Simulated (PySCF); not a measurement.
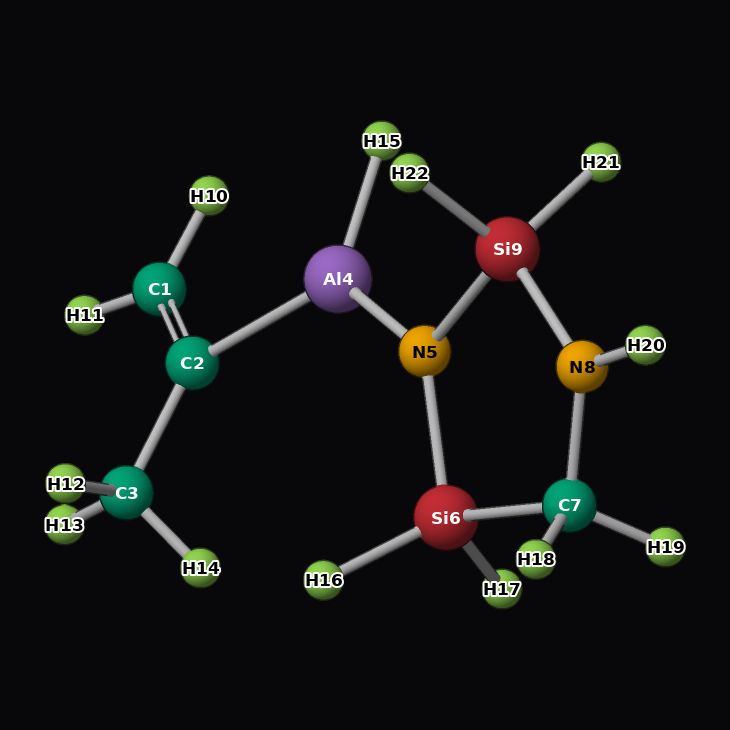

The questions are on isotropic NMR shieldings of the N atoms. The computed structure is the end point of a GFN2-xTB optimisation. No frequency run is at hand to confirm it as a minimum. Properties computed with GIAO PBE0/pcSseg-1 NMR shielding, non-relativistic, gas phase (PySCF 2.14.0).

List the isotropic NMR shieldings of the N atoms.

| atom | σ (ppm) |
| --- | --- |
| N5 | 216.8 |
| N8 | 257.9 |

The geometry is semi-empirical. Around Al, Si such bond lengths and angles can be off by a tenth of an ångström or more and by several degrees, and values that hang on the shape move with them.

Run time: the PBE0/pcSseg-1 NMR shielding run behind this (22 atoms in its input) took 1.7 min on one thread of Arm Neoverse N1, with a peak memory of 1.1 GiB. The host was shared with other jobs.
